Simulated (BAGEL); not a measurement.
# AlSiNH8 (SMILES [AlH3-][NH2+][SiH3]), step by step

Wanted: the energy (HF/6-31G*), then the energy (NEVPT2(2,2)/6-31G*), then a single-point energy (CASPT2(2,2)/6-31G*) of AlSiNH8. 

The calculation is run with BAGEL 1.2.2.

1 further run of the same task is left out (set aside as unsound or not needed).

## (1) The structure to begin with

The species is AlSiNH8 (11 atoms), meant as a singlet with charge 0. As SMILES, `[AlH3-][NH2+][SiH3]`. Geometry: relaxed at PBE0-D4/def2-TZVP.

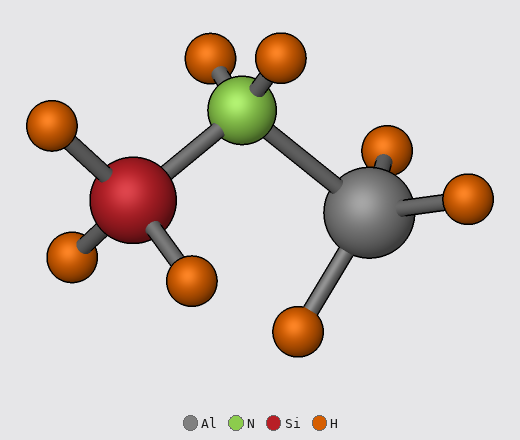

Viewed from a chosen angle; aluminium grey, nitrogen green, silicon red, hydrogen orange.

## (2) A single-point energy at HF/6-31G(d) (density fitting with svp-jkfit, spherical functions) (run 1)

Contents of input.json:

```json
{ "bagel" : [

{
  "title" : "molecule",
  "basis" : "6-31gs.json",
  "df_basis" : "svp-jkfit",
  "angstrom" : true,
  "geometry" : [
    { "atom" : "Al", "xyz" : [   -0.900093,    1.211107,   -0.740794 ] },
    { "atom" : "N", "xyz" : [   -0.028293,    0.143507,    0.802706 ] },
    { "atom" : "Si", "xyz" : [    0.876207,   -1.248693,    0.128606 ] },
    { "atom" : "H", "xyz" : [   -0.721093,    0.091907,   -1.882394 ] },
    { "atom" : "H", "xyz" : [    0.093807,    2.465307,   -0.806694 ] },
    { "atom" : "H", "xyz" : [   -2.377193,    1.435307,   -0.165094 ] },
    { "atom" : "H", "xyz" : [    0.566700,    0.786500,    1.316700 ] },
    { "atom" : "H", "xyz" : [   -0.768493,   -0.144793,    1.435906 ] },
    { "atom" : "H", "xyz" : [    1.651507,   -1.882893,    1.228306 ] },
    { "atom" : "H", "xyz" : [    1.794807,   -0.716793,   -0.896694 ] },
    { "atom" : "H", "xyz" : [   -0.122493,   -2.197393,   -0.400094 ] }
  ]
},
{
  "title" : "hf"
},
{
  "title" : "print",
  "file" : "orbitals.molden",
  "orbitals" : true
}

]}
```

The basis set 6-31G* is read from a file made from the Basis Set Exchange's data (not shown).

Run with:

```
$ BAGEL_NUM_THREADS=1 BAGEL input.json > input.out
```

The log of the run:

```text
* using 1 threads per process

  ===============================================================
  ===============================================================

  *** Geometry ***

  { "atom" : "Al", "xyz" : [     -1.700929,      2.288661,     -1.399898 ] },
  { "atom" : "N", "xyz" : [     -0.053466,      0.271189,      1.516894 ] },
  { "atom" : "Si", "xyz" : [      1.655791,     -2.359688,      0.243030 ] },
  { "atom" : "H", "xyz" : [     -1.362668,      0.173679,     -3.557209 ] },
  { "atom" : "H", "xyz" : [      0.177270,      4.658755,     -1.524431 ] },
  { "atom" : "H", "xyz" : [     -4.492244,      2.712337,     -0.311982 ] },
  { "atom" : "H", "xyz" : [      1.070908,      1.486270,      2.488202 ] },
  { "atom" : "H", "xyz" : [     -1.452241,     -0.273619,      2.713469 ] },
  { "atom" : "H", "xyz" : [      3.120896,     -3.558152,      2.321162 ] },
  { "atom" : "H", "xyz" : [      3.391694,     -1.354542,     -1.694506 ] },
  { "atom" : "H", "xyz" : [     -0.231478,     -4.152471,     -0.756068 ] },

  Number of auxiliary basis functions:      477

  Since a DF basis is specified, we compute 2- and 3-index integrals:
    o Being stored without compression. Storage requirement is 0.017 GB

  Number of basis functions:       66
  Number of electrons      :       42

    * METHOD: MOLECULE                             0.23

  *** RHF ***

  === Nuclear Repulsion ===
   154.2129703394

      * DIIS with orbital gradients will be used.

  === RHF iteration (6-31gs.json) ===
      0       -589.80074769          0.01912558           0.05
      1       -589.90296880          0.01012579           0.05
      2       -589.93348951          0.00168431           0.05
      3       -589.93482067          0.00017791           0.05
      4       -589.93483697          0.00004120           0.05
      5       -589.93483824          0.00000797           0.05
      6       -589.93483830          0.00000213           0.05
      7       -589.93483831          0.00000047           0.05
      8       -589.93483831          0.00000011           0.05
      9       -589.93483831          0.00000003           0.05
     10       -589.93483831          0.00000001           0.05
     11       -589.93483831          0.00000000           0.05
    * SCF iteration converged.

    * Permanent dipole moment:
           (   -0.853507,     1.065244,    -1.507439) a.u.

    * METHOD: HF                                   0.79

    * METHOD: PRINT                                0.01

  ===============================================================
```

It took 1.2 s on 1 thread of Arm Neoverse V1, shared host; peak memory 0.15 GiB.

## (3) A single-point energy at NEVPT2(2,2)/6-31G(d) (density fitting with svp-jkfit, spherical functions) (run 2)

Contents of nevpt2.json:

```json
{ "bagel" : [

{
  "title" : "molecule",
  "basis" : "6-31gs.json",
  "df_basis" : "svp-jkfit",
  "angstrom" : true,
  "geometry" : [
    { "atom" : "Al", "xyz" : [      -0.900093,       1.211107,      -0.740794 ] },
    { "atom" : "N", "xyz" : [      -0.028293,       0.143507,       0.802706 ] },
    { "atom" : "Si", "xyz" : [       0.876207,      -1.248693,       0.128606 ] },
    { "atom" : "H", "xyz" : [      -0.721093,       0.091907,      -1.882394 ] },
    { "atom" : "H", "xyz" : [       0.093807,       2.465307,      -0.806694 ] },
    { "atom" : "H", "xyz" : [      -2.377193,       1.435307,      -0.165094 ] },
    { "atom" : "H", "xyz" : [       0.566700,       0.786500,       1.316700 ] },
    { "atom" : "H", "xyz" : [      -0.768493,      -0.144793,       1.435906 ] },
    { "atom" : "H", "xyz" : [       1.651507,      -1.882893,       1.228306 ] },
    { "atom" : "H", "xyz" : [       1.794807,      -0.716793,      -0.896694 ] },
    { "atom" : "H", "xyz" : [      -0.122493,      -2.197393,      -0.400094 ] }
  ]
},

{
  "title" : "hf"
},

{
  "title" : "nevpt2",
  "nstate" : 1,
  "nact" : 2,
  "nclosed" : 20,
  "active" : [12, 29],
  "maxiter" : 200,
  "natocc" : true,
  "ncore" : 11
},

{
  "title" : "print",
  "file" : "orbitals.molden",
  "orbitals" : true
}

]}
```

The basis set 6-31G* is read from a file made from the Basis Set Exchange's data (not shown).

Run with:

```
$ BAGEL_NUM_THREADS=1 BAGEL nevpt2.json > nevpt2.out
```

The log of the run:

```text
* using 1 threads per process

  ===============================================================
  ===============================================================

  *** Geometry ***

  { "atom" : "Al", "xyz" : [     -1.700929,      2.288661,     -1.399898 ] },
  { "atom" : "N", "xyz" : [     -0.053466,      0.271189,      1.516894 ] },
  { "atom" : "Si", "xyz" : [      1.655791,     -2.359688,      0.243030 ] },
  { "atom" : "H", "xyz" : [     -1.362668,      0.173679,     -3.557209 ] },
  { "atom" : "H", "xyz" : [      0.177270,      4.658755,     -1.524431 ] },
  { "atom" : "H", "xyz" : [     -4.492244,      2.712337,     -0.311982 ] },
  { "atom" : "H", "xyz" : [      1.070908,      1.486270,      2.488202 ] },
  { "atom" : "H", "xyz" : [     -1.452241,     -0.273619,      2.713469 ] },
  { "atom" : "H", "xyz" : [      3.120896,     -3.558152,      2.321162 ] },
  { "atom" : "H", "xyz" : [      3.391694,     -1.354542,     -1.694506 ] },
  { "atom" : "H", "xyz" : [     -0.231478,     -4.152471,     -0.756068 ] },

  Number of auxiliary basis functions:      477

  Since a DF basis is specified, we compute 2- and 3-index integrals:
    o Being stored without compression. Storage requirement is 0.017 GB

  Number of basis functions:       66
  Number of electrons      :       42

    * METHOD: MOLECULE                             0.23

  *** RHF ***

  === Nuclear Repulsion ===
   154.2129703394

      * DIIS with orbital gradients will be used.

  === RHF iteration (6-31gs.json) ===
      0       -589.80074769          0.01912558           0.05
      1       -589.90296880          0.01012579           0.05
      2       -589.93348951          0.00168431           0.05
      3       -589.93482067          0.00017791           0.05
      4       -589.93483697          0.00004120           0.05
      5       -589.93483824          0.00000797           0.05
      6       -589.93483830          0.00000213           0.05
      7       -589.93483831          0.00000047           0.05
      8       -589.93483831          0.00000011           0.05
      9       -589.93483831          0.00000003           0.05
     10       -589.93483831          0.00000001           0.05
     11       -589.93483831          0.00000000           0.05
    * SCF iteration converged.

    * Permanent dipole moment:
           (   -0.853507,     1.065244,    -1.507439) a.u.

    * METHOD: HF                                   0.79

    * freezing 11 orbitals
  ---------------------------
      CASSCF calculation
  ---------------------------

    ==== Active orbitals : =====
         Orbital 12
         Orbital 29
    ============================

    * nstate   :      1
    * nclosed  :     20
    * nact     :      2
    * nvirt    :     44
  === CASSCF iteration (6-31gs.json) ===

    * Using the second-order algorithm

      0  0      -589.93500845     3.96e-05      0.02

      1  0      -589.93563897     1.43e-04      0.20

      2  0      -589.94448696     8.59e-04      0.22

      3  0      -589.94998284     1.09e-03      0.28

      4  0      -589.95247687     1.68e-04      0.27

      5  0      -589.95251467     2.84e-05      0.30

      6  0      -589.95251513     8.06e-06      0.29

      7  0      -589.95251515     2.36e-06      0.30

      8  0      -589.95251515     6.80e-07      0.32

      9  0      -589.95251515     1.93e-07      0.30

     10  0      -589.95251515     5.42e-08      0.26

     11  0      -589.95251515     1.52e-08      0.25

     12  0      -589.95251515     4.25e-09      0.22

    * Second-order optimization converged. *

     guess   0:   closed 1.                   open ..

  === FCI iteration ===

      0  0      -589.93466096     9.57e-02      0.00
      1  0      -589.95249882     2.21e-03      0.00
      2  0 *    -589.95251515     1.40e-15      0.00

     * ci vector, state   0, <S^2> = 0.0000
       2.     0.9956749201
       .2    -0.0929056156

  === DF-NEVPT2 calculation ===

    * 3-index integral transformation done
    * assembly done

      NEVPT2 correlation energy:   -0.2862414315      0.08

          (+0)     -0.2239101882
          (+0)'    -0.0247145919
          (+1)     -0.0038643799
          (+1)'    -0.0000000000
          (+2)     -0.0002773266
          (-1)     -0.0279316119
          (-1)'     0.0000000000
          (-2)     -0.0055433331

      NEVPT2 total energy:       -590.2387565793

    * METHOD: NEVPT2                               3.54

    * METHOD: PRINT                                0.01

  ===============================================================
```

It took 4.8 s on 1 thread of Arm Neoverse V1, shared host; peak memory 0.15 GiB.

## (4) The energy at CASPT2(2,2)/6-31G(d) (density fitting with svp-jkfit, spherical functions) (run 3)

Changes to input.json since step 2:

```diff
@@ -6,3 +6,3 @@
   "df_basis" : "svp-jkfit",
-  "angstrom" : true,
+  "angstrom" : "true",
   "geometry" : [
@@ -21,10 +21,6 @@
 },
-{
-  "title" : "hf"
-},
-{
-  "title" : "print",
-  "file" : "orbitals.molden",
-  "orbitals" : true
-}
+{ "title" : "hf" },
+{ "title" : "casscf", "nstate" : 1, "nact" : 2, "nclosed" : 20, "active" : [12, 29], "maxiter" : 200, "natocc" : "true" },
+{ "title" : "print", "file" : "orbitals.molden", "orbitals" : "true" },
+{ "title" : "smith", "method" : "caspt2", "ms" : "true", "xms" : "true", "sssr" : "true", "shift" : 0.2, "shift_imag" : "true", "ncore" : 11 }
```

The basis set 6-31G* is read from a file made from the Basis Set Exchange's data (not shown).

Run with:

```
$ BAGEL_NUM_THREADS=1 BAGEL input.json > input.out
```

The log of the run:

```text
* using 1 threads per process

  ===============================================================
  ===============================================================

  *** Geometry ***

  { "atom" : "Al", "xyz" : [     -1.700929,      2.288661,     -1.399898 ] },
  { "atom" : "N", "xyz" : [     -0.053466,      0.271189,      1.516894 ] },
  { "atom" : "Si", "xyz" : [      1.655791,     -2.359688,      0.243030 ] },
  { "atom" : "H", "xyz" : [     -1.362668,      0.173679,     -3.557209 ] },
  { "atom" : "H", "xyz" : [      0.177270,      4.658755,     -1.524431 ] },
  { "atom" : "H", "xyz" : [     -4.492244,      2.712337,     -0.311982 ] },
  { "atom" : "H", "xyz" : [      1.070908,      1.486270,      2.488202 ] },
  { "atom" : "H", "xyz" : [     -1.452241,     -0.273619,      2.713469 ] },
  { "atom" : "H", "xyz" : [      3.120896,     -3.558152,      2.321162 ] },
  { "atom" : "H", "xyz" : [      3.391694,     -1.354542,     -1.694506 ] },
  { "atom" : "H", "xyz" : [     -0.231478,     -4.152471,     -0.756068 ] },

  Number of auxiliary basis functions:      477

  Since a DF basis is specified, we compute 2- and 3-index integrals:
    o Being stored without compression. Storage requirement is 0.017 GB

  Number of basis functions:       66
  Number of electrons      :       42

    * METHOD: MOLECULE                             0.23

  *** RHF ***

  === Nuclear Repulsion ===
   154.2129703394

      * DIIS with orbital gradients will be used.

  === RHF iteration (6-31gs.json) ===
      0       -589.80074769          0.01912558           0.06
      1       -589.90296880          0.01012579           0.05
      2       -589.93348951          0.00168431           0.05
      3       -589.93482067          0.00017791           0.05
      4       -589.93483697          0.00004120           0.05
      5       -589.93483824          0.00000797           0.05
      6       -589.93483830          0.00000213           0.05
      7       -589.93483831          0.00000047           0.05
      8       -589.93483831          0.00000011           0.05
      9       -589.93483831          0.00000003           0.05
     10       -589.93483831          0.00000001           0.05
     11       -589.93483831          0.00000000           0.05
    * SCF iteration converged.

    * Permanent dipole moment:
           (   -0.853507,     1.065244,    -1.507439) a.u.

    * METHOD: HF                                   0.80

  ---------------------------
      CASSCF calculation
  ---------------------------

    ==== Active orbitals : =====
         Orbital 12
         Orbital 29
    ============================

    * nstate   :      1
    * nclosed  :     20
    * nact     :      2
    * nvirt    :     44
  === CASSCF iteration (6-31gs.json) ===

    * Using the second-order algorithm

      0  0      -589.93500845     3.96e-05      0.02

      1  0      -589.93563897     1.43e-04      0.20

      2  0      -589.94448696     8.59e-04      0.22

      3  0      -589.94998284     1.09e-03      0.28

      4  0      -589.95247687     1.68e-04      0.27

      5  0      -589.95251467     2.84e-05      0.29

      6  0      -589.95251513     8.06e-06      0.30

      7  0      -589.95251515     2.36e-06      0.30

      8  0      -589.95251515     6.80e-07      0.32

      9  0      -589.95251515     1.93e-07      0.30

     10  0      -589.95251515     5.42e-08      0.27

     11  0      -589.95251515     1.52e-08      0.26

     12  0      -589.95251515     4.25e-09      0.23

    * Second-order optimization converged. *

     guess   0:   closed 1.                   open ..

  === FCI iteration ===

      0  0      -589.93466096     9.57e-02      0.00
      1  0      -589.95249882     2.21e-03      0.00
      2  0 *    -589.95251515     1.40e-15      0.00

     * ci vector, state   0, <S^2> = 0.0000
       2.     0.9956749201
       .2    -0.0929056156

    * METHOD: CASSCF                               3.41

    * METHOD: PRINT                                0.01

  === SMITH program ===

    * freezing 11 orbitals

    * Approximate memory requirement for SMITH calulation per MPI process:
      o Storage requirement for T-amplitude, lambda, and residual is 0.01 GB
      o Storage requirement for MO integrals is 0.00 GB
    * Calculating and saving rdm4f

    * Zeroth order energy : state  0       -1.5585458397

    * CASPT2 iteration is performed using orthogonal basis

      -------------------------------------------  CASPT2 iteration  ---------------------------------------------------
       #      aibj      arbs      arbi      airj      risj      airs      arst      rist         Etot      error   time
      ------------------------------------------------------------------------------------------------------------------

       0  -0.22336  -0.00661  -0.02869  -0.00416  -0.00038  -0.02155  -0.00000  -0.00000   -0.2847471  0.0026079   0.03
       1  -0.22364  -0.00668  -0.02889  -0.00428  -0.00041  -0.02230  -0.00000  -0.00000   -0.2862024  0.0004879   0.03
       2  -0.22369  -0.00669  -0.02886  -0.00429  -0.00041  -0.02234  -0.00000  -0.00000   -0.2862761  0.0001160   0.03
       3  -0.22368  -0.00669  -0.02886  -0.00428  -0.00042  -0.02235  -0.00000  -0.00000   -0.2862790  0.0000271   0.03
       4  -0.22368  -0.00669  -0.02886  -0.00428  -0.00042  -0.02235  -0.00000  -0.00000   -0.2862792  0.0000069   0.03
       5  -0.22368  -0.00669  -0.02886  -0.00428  -0.00042  -0.02235   0.00000  -0.00000   -0.2862792  0.0000015   0.03
       6  -0.22368  -0.00669  -0.02886  -0.00428  -0.00042  -0.02235   0.00000  -0.00000   -0.2862792  0.0000004   0.03

      ------------------------------------------------------------------------------------------------------------------

    * CASPT2 energy : state  0     -590.2406566163
        w/o shift correction       -590.2387943463
        reference weight              0.9026692350

    * METHOD: SMITH                                0.36

  ===============================================================
```

It took 5.1 s on 1 thread of Arm Neoverse V1, shared host; peak memory 0.15 GiB.

## (5) Results

| quantity | value |
| --- | --- |
| run 1, HF/6-31G*: total energy | -589.93484 Eh |
| run 1, HF/6-31G*: dipole moment | 5.17 D |
| run 1, HF/6-31G*: HOMO energy | -10.51 eV |
| run 1, HF/6-31G*: LUMO energy | 2.59 eV |
| run 1, HF/6-31G*: HOMO–LUMO gap | 13.10 eV |
| run 2, NEVPT2(2,2)/6-31G*: total energy | -590.23876 Eh |
| run 3, CASPT2(2,2)/6-31G*: total energy | -590.24066 Eh |
